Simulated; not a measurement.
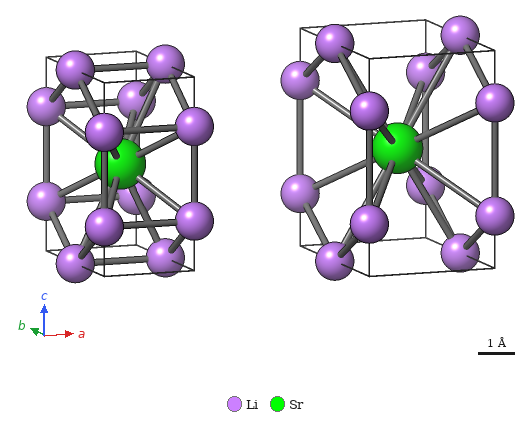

Two geometries of crystalline SrLi$_{3}$ (a generated structure, set up in Pmmm) (coarse preliminary run), drawn at one scale. One is the start of a relaxation, the other its converged end. The picture is a ball-and-stick view of the cell of the calculation, seen slightly off an axis.

Method: DFT PBE, scalar-relativistic, plane waves, PAW. (plane-wave cutoff 420 eV; k-point mesh 6 × 4 × 4; occupations gaussian; smearing width 0.1 eV; no spin polarisation; cell and atoms relaxed; force threshold 0.04 eV/Å; at most 70 steps)

### Which of the two is the end point?

The right one is the relaxed one. The largest moves relative to the cell, 0.096 Å, are those of Li atoms. Sr stays in place. Cell: a 2.714 → 3.786 Å (+39.5 %), b 4.565 → 5.443 Å (+19.2 %), c 5.535 → 6.223 Å (+12.4 %). Volume +87.0 %. Near-neighbour distances that change, for instance: Li–Li 2.714 → 3.786 Å, Sr–Sr 2.714 → 3.786 Å, Li–Sr 2.980 → 3.688 Å, Li–Sr 3.082 → 3.642 Å. The space group stays Pmmm (No. 47). After 10 accepted moves (12 points after the start) the energy has fallen by 554 meV per atom. Largest force component: 0.96 eV/Å at the start, 0.0065 eV/Å at the end. Pressure: 16.98 GPa at the start and −0.01 GPa at the end. At 2 points the geometry stayed and the basis and grid were re-selected for the new cell (energy shift of 12.8 meV per atom at most each time). The run took 39 s on 1 thread of Arm Neoverse V1, with other jobs on the host, peak memory 0.38 GiB.

Limits of the set-up: the k-point mesh may be coarse for a cell with partly filled bands.
